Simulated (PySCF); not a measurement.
**C6H10O3: NMR shifts and electronic excitations in gas and solvents**

Aim: compute the NMR shifts and electronic excitations of C6H10O3 (`C=C(C)COC(=O)OC`), and see what a dielectric continuum does where one was used.

Programs: PySCF 2.14.0, with density-fitted response routines of our own. Each step states its level of theory. These are calculated values for one molecule, in the gas phase or a continuum, unless marked as measured. Atoms are numbered from 0 throughout.

### 1 The molecule as given

19 atoms, charge 0, multiplicity 1; geometry from: GFN2-xTB. The atoms were then displaced at random by about 0.01 Å, so the start is not that level's minimum.

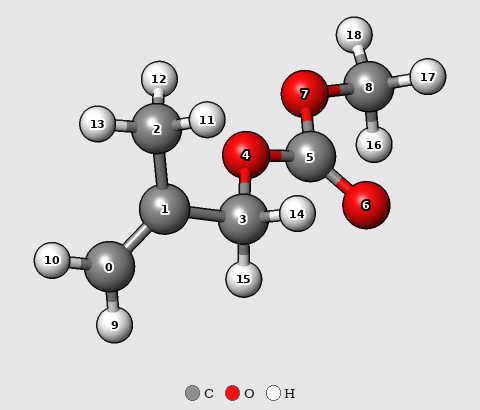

The starting geometry (carbon grey, oxygen red, hydrogen white), atoms numbered.

### 2 Relaxing the molecule at PBE0-D3(BJ)/def2-SVP

The job: settings as JSON, then the geometry in Å.

```
{"job": {"xc": "PBE0", "basis": "def2-SVP", "d3": "d3bj", "grid": 1, "shake": 0.01, "kind": "geom"}, "charge": 0, "multiplicity": 1}
C     -2.505770     1.766490    -0.062570
C     -1.936830     0.620950     0.115500
C     -2.422850    -0.402300     1.090000
C     -0.670790     0.237630    -0.662780
O      0.357120    -0.020310     0.259340
C      1.521970    -0.344870    -0.272080
O      1.757370    -0.473390    -1.441010
O      2.430680    -0.526010     0.705070
C      3.723240    -0.881040     0.306070
H     -2.162770     2.514590    -0.763150
H     -3.419600     2.061590     0.491460
H     -2.652060    -1.324740     0.590740
H     -1.630080    -0.610830     1.792180
H     -3.289010    -0.044020     1.651560
H     -0.887280    -0.690670    -1.237930
H     -0.397990     1.038620    -1.345410
H      4.134690    -0.110600    -0.379230
H      3.702500    -1.835660    -0.236440
H      4.316740    -0.968360     1.195980
```

Started as:

```console
$ OMP_NUM_THREADS=1 python probes_run.py task.json out
```

The driver reads the jobs from task.json and runs them one after another.

Output:

```text
step   0  E = -459.47130504  max force = 0.052066
step   1  E = -459.47787257  max force = 0.010401
step   2  E = -459.47814517  max force = 0.004807
step   3  E = -459.47816900  max force = 0.005222
step   4  E = -459.47824558  max force = 0.000421
step   5  E = -459.47825662  max force = 0.000460
step   6  E = -459.47826826  max force = 0.001615
step   7  E = -459.47828456  max force = 0.000604
step   8  E = -459.47828872  max force = 0.000287
optimisation converged
```

Run time: 3.1 min. Hardware: 1 thread of Intel Xeon Platinum 8259CL at 2.50GHz, shared host; peak memory 0.72 GiB.

The steps of the relaxation:

```csv
step,energy from step 0 (eV),largest force component (eV/Å)
0,0.0000,2.6773
1,-0.1787,0.5348
2,-0.1861,0.2472
3,-0.1868,0.2685
4,-0.1889,0.0216
5,-0.1892,0.0237
6,-0.1895,0.0830
7,-0.1899,0.0311
8,-0.1900,0.0148
```

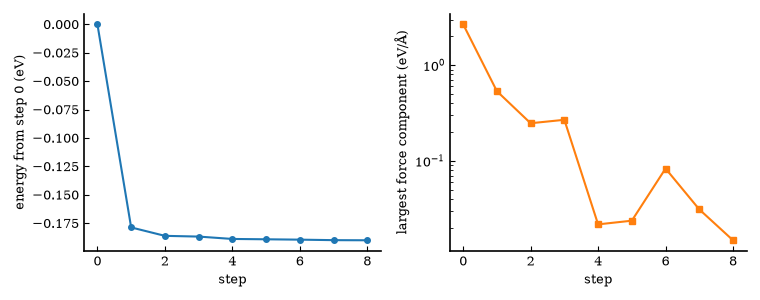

Energy and force, step by step.

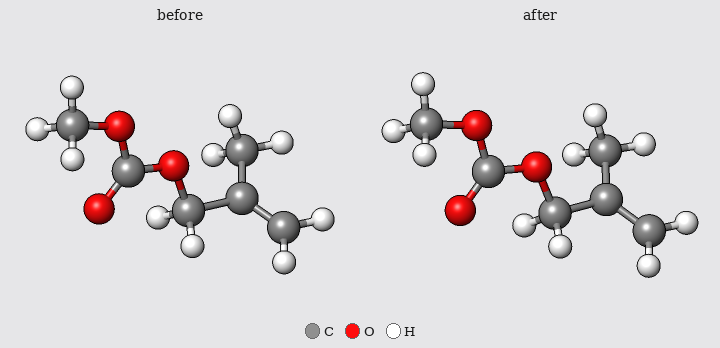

The geometry before (left) and after (right).

Close pairs (by a distance rule), those that changed most:

```csv
bond,before (Å),after (Å),change (Å)
C0–C1,1.291,1.337,+0.045
C1–C3,1.535,1.498,-0.037
C2–H11,1.074,1.103,+0.030
C8–H18,1.073,1.096,+0.023
C2–H12,1.079,1.101,+0.022
C3–O4,1.405,1.426,+0.021
C5–O7,1.347,1.328,-0.019
O7–C8,1.399,1.415,+0.016
```

The next job starts from the end point, and lists it.

```csv
at the end point,value
point group (found at 0.08 Å tolerance),C1
"rotational constants (GHz, main isotopes)","4.461, 0.743, 0.684"
dipole moment (D),0.69
```

### 3 Shielding tensors: PBE0/pcSseg-1 in benzene

The job: settings as JSON, then the geometry in Å.

```
{"job": {"kind": "nmr", "xc": "PBE0", "basis": "pcSseg-1", "solvent": "benzene", "pop": true}, "charge": 0, "multiplicity": 1}
C     -2.532749     1.899010    -0.059853
C     -1.878088     0.754486     0.159103
C     -2.328506    -0.283840     1.138868
C     -0.646119     0.425845    -0.627554
O      0.388886     0.051860     0.279299
C      1.504015    -0.400174    -0.281267
O      1.705650    -0.506578    -1.461904
O      2.361163    -0.716108     0.682593
C      3.615802    -1.197871     0.240319
H     -2.162694     2.639430    -0.774646
H     -3.463945     2.131119     0.464122
H     -2.508126    -1.247927     0.633390
H     -1.545388    -0.463978     1.891675
H     -3.251251     0.017725     1.652546
H     -0.834197    -0.418034    -1.314821
H     -0.314407     1.278252    -1.239687
H      4.128791    -0.448866    -0.381146
H      3.499517    -2.119001    -0.349783
H      4.200552    -1.400712     1.145035
```

With the program's defaults for keys left out, this is: GIAO PBE0/pcSseg-1 NMR shielding, non-relativistic, IEF-PCM benzene.

Output:

```text
coarse grid: 15976 points
cycle   1  E = -459.4969864179  dE =  1.401e+00  |g| = 9.866e-01  |ddm| = 3.791e+00
cycle   2  E = -459.2663641937  dE =  2.306e-01  |g| = 1.518e+00  |ddm| = 1.368e+00
cycle   3  E = -459.6646301925  dE = -3.983e-01  |g| = 2.308e-01  |ddm| = 9.069e-01
cycle   4  E = -459.6736363238  dE = -9.006e-03  |g| = 7.722e-02  |ddm| = 1.848e-01
cycle   5  E = -459.6745923984  dE = -9.561e-04  |g| = 1.510e-02  |ddm| = 4.391e-02
cycle   6  E = -459.6746401153  dE = -4.772e-05  |g| = 3.973e-03  |ddm| = 1.300e-02
cycle   7  E = -459.6746434491  dE = -3.334e-06  |g| = 1.243e-03  |ddm| = 3.597e-03
final grid: 154592 points
cycle   8  E = -459.7596607438  dE = -3.160e-05  |g| = 1.446e-02  |ddm| = 2.667e-02
cycle   9  E = -459.7596336446  dE =  2.710e-05  |g| = 1.921e-02  |ddm| = 1.895e-02
cycle  10  E = -459.7596992271  dE = -6.558e-05  |g| = 1.318e-03  |ddm| = 1.062e-02
cycle  11  E = -459.7596995783  dE = -3.513e-07  |g| = 2.189e-04  |ddm| = 9.099e-04
cycle  12  E = -459.7596995824  dE = -4.050e-09  |g| = 1.675e-04  |ddm| = 2.322e-04
cycle  13  E = -459.7596995875  dE = -5.135e-09  |g| = 2.525e-05  |ddm| = 1.089e-04
cycle  14  E = -459.7596995876  dE = -9.425e-11  |g| = 1.125e-05  |ddm| = 2.234e-05
converged SCF energy = -459.7596995876

GIAO shielding tensors (ppm)
atom      isotropic    diamagn.    paramagn.     s11        s22        s33       span
  0 C       62.356     250.932    -188.575    -42.743     87.017    142.795    185.537
  1 C       34.066     261.730    -227.664    -89.944     35.258    156.884    246.828
  2 C      162.912     245.985     -83.073    148.267    155.806    184.663     36.396
  3 C      111.263     248.170    -136.907     90.582    104.743    138.464     47.883
  4 O      170.094     404.361    -234.267     34.733    193.792    281.757    247.024
  5 C       22.918     250.333    -227.415    -60.967     52.972     76.748    137.714
  6 O       32.166     403.419    -371.253   -113.133   -104.653    314.283    427.416
  7 O      192.151     400.568    -208.417     47.324    233.095    296.035    248.711
  8 C      130.096     240.185    -110.089    101.982    109.627    178.678     76.696
  9 H       25.891      30.868      -4.977     22.717     24.641     30.316      7.599
 10 H       25.944      28.862      -2.918     23.014     24.657     30.159      7.145
 11 H       29.578      29.022       0.556     25.930     27.883     34.922      8.992
 12 H       28.977      30.435      -1.458     23.954     29.283     33.692      9.738
 13 H       29.417      28.534       0.882     25.498     27.959     34.792      9.293
 14 H       26.844      32.964      -6.120     23.411     27.185     29.935      6.524
 15 H       27.055      33.830      -6.775     22.686     27.023     31.456      8.769
 16 H       27.539      26.267       1.273     23.811     25.298     33.508      9.698
 17 H       27.533      26.600       0.933     23.884     25.300     33.414      9.530
 18 H       27.543      25.875       1.668     23.577     25.709     33.342      9.765
```

Wall time 55 s (1 thread of Intel Xeon Platinum 8259CL at 2.50GHz, shared host); peak memory 1.1 GiB.

Shifts follow as δ = σ(reference) − σ, with reference shieldings (ppm) from runs at the same level and on the same kind of geometry: 1H TMS 31.25, 13C TMS 184.9, 17O H2O 338.8. The references are single molecules in the same continuum, so shifts against H2O, NH3, PH3, H3PO4 or CFCl3 are not on the usual liquid scales and can be off by tens of ppm. Atoms listed in one row are averaged.

```csv
atoms,environment,σ (ppm),δ (ppm)
C5,carbonate carbon,22.9,162.0
C1,fully substituted alkene carbon,34.1,150.8
C0,terminal =CH2 carbon,62.4,122.5
C3,allylic sp3 CH2 bonded to O,111.3,73.6
C8,methyl carbon bonded to O,130.1,54.8
C2,allylic methyl carbon,162.9,22.0
H9,hydrogen on a terminal =CH2 carbon,25.89,5.36
H10,hydrogen on a terminal =CH2 carbon,25.94,5.31
"H14, H15",hydrogen on an allylic sp3 CH2 bonded to O,26.95,4.31
"H16, H17, H18",hydrogen on a methyl carbon bonded to O,27.54,3.72
"H11, H12, H13",hydrogen on an allylic methyl carbon,29.32,1.93
O6,carbonate carbonyl oxygen,32.2,306.6
O4,carbonate alkoxy oxygen,170.1,168.7
O7,carbonate alkoxy oxygen,192.2,146.6
```

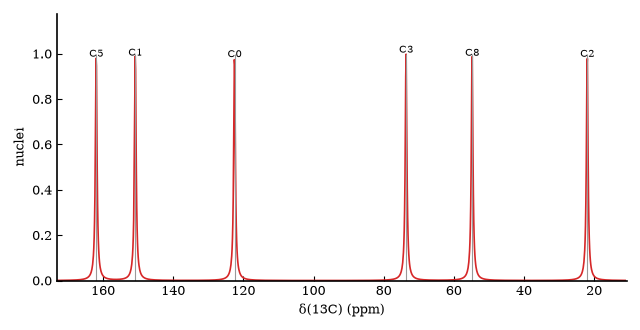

13C lines at the computed shifts, without couplings. Lines are broadened to a width of 0.56 ppm (Lorentzian).

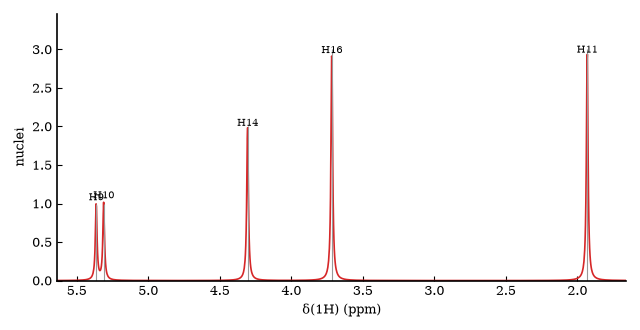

1H lines at the computed shifts, without couplings. Lines are broadened to a width of 0.01 ppm (Lorentzian).

The run also stored atomic charges by several schemes (e):

```csv
atoms,Mulliken,IAO,Hirshfeld,ESP fit
C0,-0.08,-0.33,-0.11,-0.67
C1,-0.47,0.03,0.01,0.34
C2,-0.16,-0.42,-0.12,-0.51
C3,0.14,-0.06,0.01,0.00
O4,-0.46,-0.34,-0.10,-0.50
C5,0.72,0.67,0.26,1.15
O6,-0.48,-0.53,-0.29,-0.67
O7,-0.45,-0.33,-0.11,-0.46
C8,-0.05,-0.21,-0.03,-0.11
```

IAO charges:

C0 -0.33; C1 0.03; C2 -0.42; C3 -0.06; O4 -0.34; C5 0.67; O6 -0.53; O7 -0.33; C8 -0.21; H9 0.15; H10 0.15; H11 0.15; H12 0.16; H13 0.15; H14 0.15; H15 0.15; H16 0.15; H17 0.15; H18 0.17

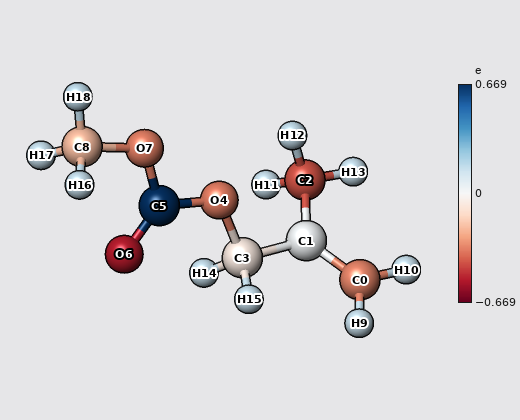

IAO charges, as colours on the atoms.

Mayer bond orders: C0–C1 1.98, C1–C2 1.04, C1–C3 1.03, C3–O4 0.84, O4–C5 1.11, C5–O6 1.88, C5–O7 1.11, O7–C8 0.87.

### 4 Shielding tensors: PBE0/pcSseg-1 in methanol

Settings changed since step 3:

```diff
@@ -1,2 +1,2 @@
-{"job": {"kind": "nmr", "xc": "PBE0", "basis": "pcSseg-1", "solvent": "benzene", "pop": true}, "charge": 0, "multiplicity": 1}
+{"job": {"kind": "nmr", "xc": "PBE0", "basis": "pcSseg-1", "solvent": "methanol", "pop": false}, "charge": 0, "multiplicity": 1}
 C     -2.532749     1.899010    -0.059853
```

With the program's defaults for keys left out, this is: GIAO PBE0/pcSseg-1 NMR shielding, non-relativistic, IEF-PCM methanol.

Output:

```text
coarse grid: 15976 points
cycle   1  E = -459.5063820302  dE =  1.392e+00  |g| = 9.785e-01  |ddm| = 3.791e+00
cycle   2  E = -459.2962879685  dE =  2.101e-01  |g| = 1.476e+00  |ddm| = 1.317e+00
cycle   3  E = -459.6726302348  dE = -3.763e-01  |g| = 2.019e-01  |ddm| = 8.580e-01
cycle   4  E = -459.6792985769  dE = -6.668e-03  |g| = 7.280e-02  |ddm| = 1.583e-01
cycle   5  E = -459.6801471811  dE = -8.486e-04  |g| = 1.411e-02  |ddm| = 4.149e-02
cycle   6  E = -459.6801886729  dE = -4.149e-05  |g| = 3.466e-03  |ddm| = 1.187e-02
cycle   7  E = -459.6801913218  dE = -2.649e-06  |g| = 8.396e-04  |ddm| = 3.003e-03
final grid: 154592 points
cycle   8  E = -459.7651868163  dE = -3.215e-05  |g| = 1.442e-02  |ddm| = 2.661e-02
cycle   9  E = -459.7651614219  dE =  2.539e-05  |g| = 1.897e-02  |ddm| = 1.867e-02
cycle  10  E = -459.7652251976  dE = -6.378e-05  |g| = 1.250e-03  |ddm| = 1.030e-02
cycle  11  E = -459.7652255205  dE = -3.229e-07  |g| = 1.610e-04  |ddm| = 8.305e-04
cycle  12  E = -459.7652255220  dE = -1.531e-09  |g| = 1.428e-04  |ddm| = 1.766e-04
cycle  13  E = -459.7652255256  dE = -3.544e-09  |g| = 2.265e-05  |ddm| = 9.026e-05
cycle  14  E = -459.7652255257  dE = -8.322e-11  |g| = 7.832e-06  |ddm| = 1.874e-05
converged SCF energy = -459.7652255257

GIAO shielding tensors (ppm)
atom      isotropic    diamagn.    paramagn.     s11        s22        s33       span
  0 C       61.939     251.055    -189.116    -43.193     85.103    143.908    187.101
  1 C       33.824     261.767    -227.943    -90.283     34.942    156.812    247.095
  2 C      163.286     246.249     -82.963    148.566    156.208    185.084     36.518
  3 C      111.421     248.598    -137.177     90.544    104.415    139.304     48.760
  4 O      170.102     404.793    -234.691     33.359    195.357    281.589    248.230
  5 C       22.379     250.180    -227.801    -59.626     52.956     73.808    133.434
  6 O       40.318     403.998    -363.680   -101.021    -94.642    316.616    417.637
  7 O      191.070     401.023    -209.954     44.529    234.204    294.476    249.947
  8 C      129.895     240.286    -110.390    101.132    109.186    179.368     78.236
  9 H       25.775      30.744      -4.969     22.631     24.499     30.197      7.566
 10 H       25.826      28.795      -2.969     22.911     24.544     30.022      7.111
 11 H       29.464      28.935       0.528     25.775     27.750     34.866      9.091
 12 H       29.075      30.574      -1.499     24.055     29.398     33.771      9.716
 13 H       29.316      28.497       0.819     25.364     27.827     34.757      9.393
 14 H       26.769      32.914      -6.144     23.311     27.112     29.884      6.573
 15 H       26.957      33.752      -6.795     22.550     26.923     31.397      8.846
 16 H       27.478      26.124       1.354     23.758     25.194     33.483      9.725
 17 H       27.468      26.457       1.011     23.830     25.188     33.387      9.558
 18 H       27.378      25.621       1.757     23.384     25.503     33.248      9.863
```

Run time: 49 s. Hardware: 1 thread of Intel Xeon Platinum 8259CL at 2.50GHz, shared host; peak memory 1.2 GiB.

In short: δ C5 163.1, C1 151.6, C0 123.5, C3 74.0, H9 5.46, H10 5.41 ppm.

(Part 1 of 2 ends here.)
